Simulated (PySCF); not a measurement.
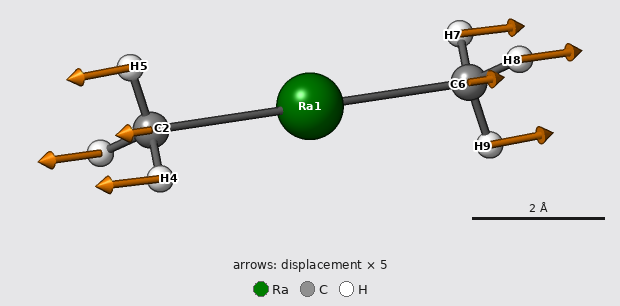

A relaxation of C$_{2}$H$_{6}$Ra. The starting structure is drawn; orange arrows show the displacements, 5 times their true length. The two geometries are superimposed by the best rigid fit.

A ball-and-stick model, seen at a tilt.

The calculation used RKS PBE, Ra CRENBL with ECP78, C def2-SVP, H def2-SVP; non-relativistic Hamiltonian with scalar-relativistic core potentials; density fitting in PySCF.

Input file:
```
mol = gto.M(atom='''
Ra    -0.00000    -0.00000    -0.00000
C      0.00000     0.00003     2.80250
H     -0.88999    -0.51381     3.16581
H      0.88999    -0.51381     3.16581
H      0.00000     1.02771     3.16579
C     -0.00000    -0.00003    -2.80250
H     -0.88999     0.51381    -3.16581
H      0.88999     0.51381    -3.16581
H     -0.00000    -1.02771    -3.16579''',
    basis={'Ra': 'CRENBL', 'C': 'def2-SVP', 'H': 'def2-SVP'},
    ecp={'Ra': 'CRENBL'},
    charge=0, spin=0)
mf = dft.RKS(mol, xc='PBE')
mf.grids.atom_grid = (50, 194)  # f atoms: at least (60, 302), unpruned
mf = mf.density_fit()  # Ra AutoAux, C def2-universal-JKFIT, H def2-universal-JKFIT
mf.conv_tol = 1e-08; mf.max_cycle = 55
mf.kernel(dm0)
# quasi-Newton relaxation in Cartesian coordinates to a largest gradient under 0.00045 Eh/bohr, steps kept in the point group
```

Launched with:
```bash
OMP_NUM_THREADS=2 python run.py
```

> Which element moves most?

Hydrogen: up to 0.23 Å, against 0.13 Å for carbon.

> Describe the change and its energy.

The largest moves after the best rigid fit, 0.23 Å, are those of H3, H4, H5, H7, H8 and H9. Largest moves by element: H 0.23 Å, C 0.13 Å. Ra stays in place. Some distances before and after: Ra1–C2 2.803 → 2.930 Å, C2–H3 1.090 → 1.120 Å. Among the angles between lasting bonds that change: H3–C2–H4 109.5° → 104.1°, Ra1–C2–H3 109.5° → 114.4°. After 8 geometry steps the energy has fallen by 0.267 eV. Largest force component: 0.84 eV/Å at the start, 0.002 eV/Å at the end. The run took 25 s on 2 threads of Arm Neoverse V1 (shared host), peak memory 0.82 GiB.
